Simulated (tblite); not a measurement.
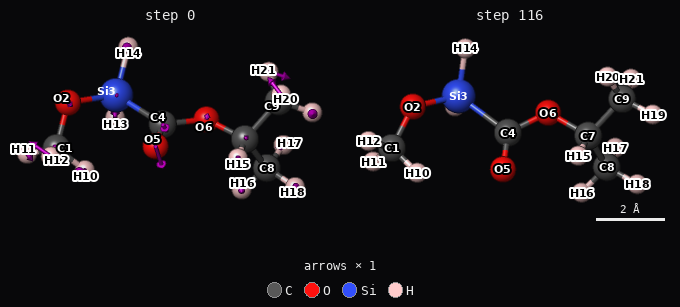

The structure of C5H12O3Si before (left) and after (right) a relaxation, at one scale. The purple arrows give the displacements, at their true length.

Style: ball-and-stick. Shown face on.

Theory: tblite 0.8.0, GFN2-xTB geometry optimisation, gas phase. 

Question: What changed between the two?

Answer: O5 moves most after the best rigid fit: 1.10 Å. Largest moves by element: O 1.10 Å, H 0.88 Å, C 0.44 Å, Si 0.09 Å. Some distances before and after: O2–Si3 1.692 → 1.614 Å, C4–O6 1.407 → 1.331 Å, Si3–C4 1.868 → 1.925 Å, C8–H17 1.131 → 1.088 Å. Bond angles that change, for instance: C1–O2–Si3 111.4° → 131.4°, O2–Si3–H14 113.4° → 100.8°, O6–C7–H15 114.4° → 107.5°. Among other motions, groups turn about C7–C9 by about 45°, C1–O2 by about 30°, O6–C7 by about 30°. Over 116 geometry steps the energy falls by 22.9 kcal/mol. Cost: 1.7 s on 1 thread of Arm Neoverse N1, with other jobs on the host.
